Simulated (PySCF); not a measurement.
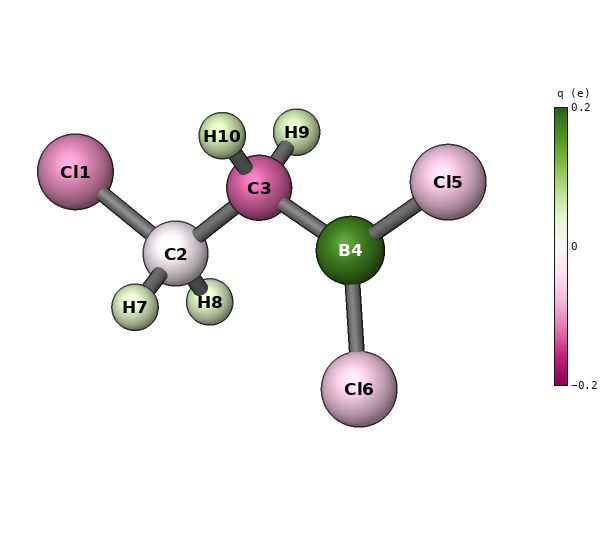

Atoms are coloured by their Hirshfeld charges. The geometry was computed by an optimisation with PBE0-D3(BJ)/def2-SVP. No frequency run is at hand to confirm it as a minimum. Level of theory: PBE0/6-31G, gas phase (PySCF 2.14.0).

Give the Hirshfeld charges atom by atom.

| atom | value (e) |
| --- | --- |
| Cl1 | −0.11 |
| C2 | −0.01 |
| C3 | −0.13 |
| B4 | 0.17 |
| Cl5 | −0.07 |
| Cl6 | −0.06 |
| H7 | 0.05 |
| H8 | 0.05 |
| H9 | 0.06 |
| H10 | 0.05 |

Time and hardware: the PBE0/6-31G NMR shielding run behind this (10 atoms in its input) took 12 s (wall time) on one thread of Arm Neoverse N1, with a peak memory of 0.46 GiB. The host was shared with other jobs, which can slow a run.
